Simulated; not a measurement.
# Relaxation around Bi on the Cd site in CdSe

Bi on the Cd site in CdSe, a crystal with space group F4̄3m: charge state +1, in a supercell of 54 atoms. The atoms were relaxed with r²SCAN.

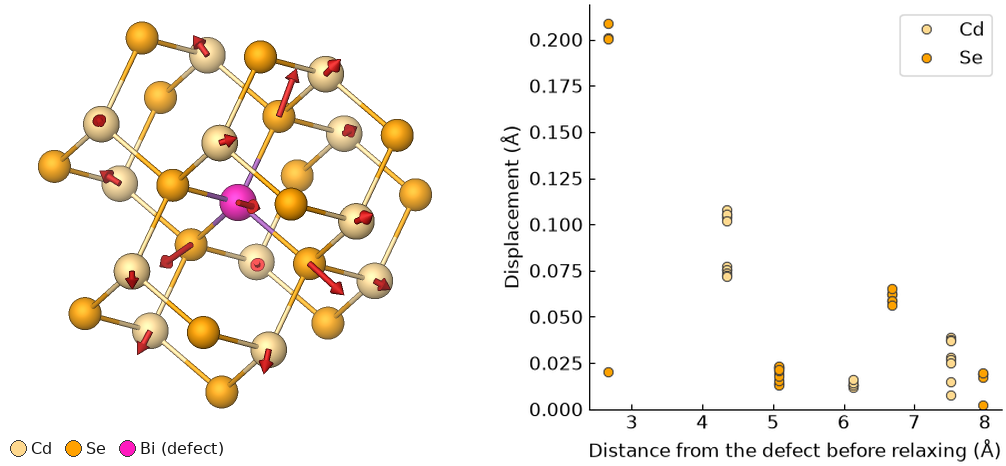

Left: the surroundings of the defect before relaxing, with arrows 7 times as long as the displacements. Right: how far each other atom moves.

The nearest neighbours of the Bi atom are four Se. Their distance from it grows from 2.66 to 2.81 Å on average. Bi itself leaves the site's centre by 0.13 Å. The largest displacement of another atom is 0.21 Å; beyond 6.5 Å, half the shortest distance between a defect and its periodic image, no atom moves by more than 0.07 Å.

Cost of the run (relaxation of atoms, r2SCAN, Cd26BiSe27, 54 atoms, charge +1, k-mesh 1×1×1, cutoff 500 eV): 20 s of wall time on 1 × NVIDIA H100 80GB HBM3 with 6 threads of AMD EPYC 7R13 (Zen 3), shared host.
